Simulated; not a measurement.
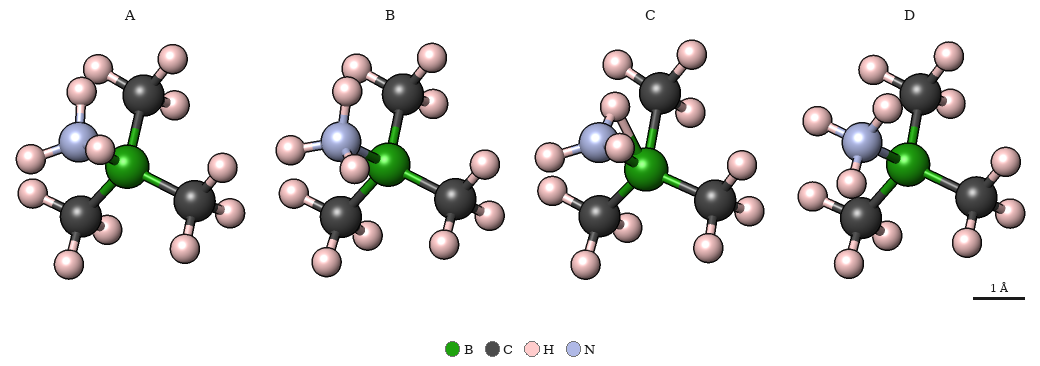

4 geometries from one relaxation of C3H12BN (started from a transition state, displaced along its imaginary mode), in shuffled order. The picture is a ball-and-stick view, seen at a tilt.

Theory: RKS PBE0-D4/def2-TZVP. (force threshold 0.005 eV/Å; at most 200 steps)

Q: Put them in the order of the run, from the start to the converged end.

A: C, A, B, D. They are steps 0, 3, 22, 28, at +117.2 kJ/mol, +22.6 kJ/mol, +5.67 kJ/mol relative to the last. An H atom moves most after the best rigid fit: 1.18 Å. Largest moves by element: H 1.18 Å, C 0.16 Å, B 0.13 Å, N 0.07 Å. Some distances before and after: B–H 1.536 → 2.242 Å, B–C 1.687 → 1.616 Å, H–N 0.989 → 1.016 Å, B–C 1.601 → 1.616 Å. Among the angles between lasting bonds that change: B–N–H 64.3° → 110.6°, B–C–H 95.5° → 110.0°, H–N–H 121.0° → 108.3°. Among other motions, groups turn about B–N by about 60°. The energy falls by 117.2 kJ/mol in 26 accepted moves (28 points after the start). The largest force component goes from 2.8 to 0.004 eV/Å. The line search rejected the trial steps at points 10, 20 of the run, counted from 0. The forces were under the threshold at step 8 (counted from 0), but the run went on from there. Cost: 36 s on 8 threads of Intel Xeon 6975P-C, with other jobs on the host.
